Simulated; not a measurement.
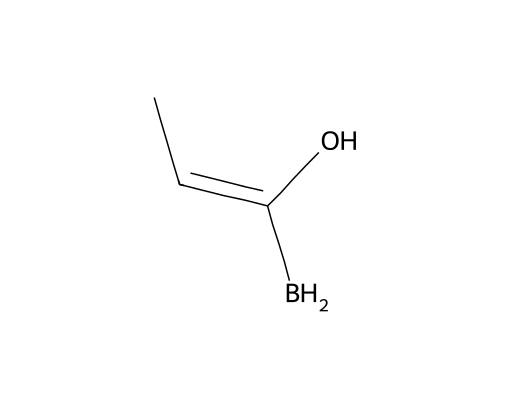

The drawing above gives the connectivity. The computed structure is the end point of a PBE-D4/def2-SVP optimisation. No frequency run is at hand to confirm it as a minimum.

What does the molecule look like in three dimensions?

It has 12 atoms: 3 carbon, 7 hydrogen, 1 boron and 1 oxygen (C₃H₇BO). Its SMILES string is `B/C(O)=C/C`. It has no ring. Among its groups: alkene, B–H bond. Coordination: 1 B trigonal planar; 2 C trigonal planar; 1 O bent; 1 C tetrahedral.

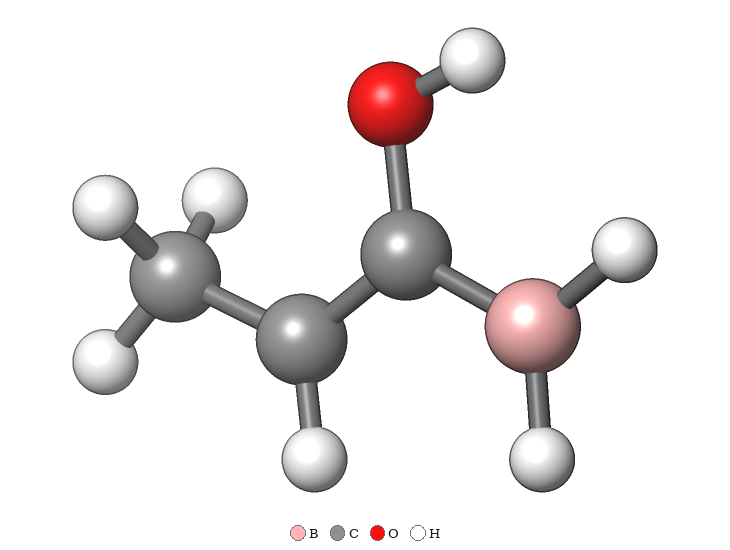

Timing: the calculation behind this (12 atoms in its input) took 9 s of wall time on 4 threads of Arm Neoverse V1. The host was shared with other jobs. The program was a development build.
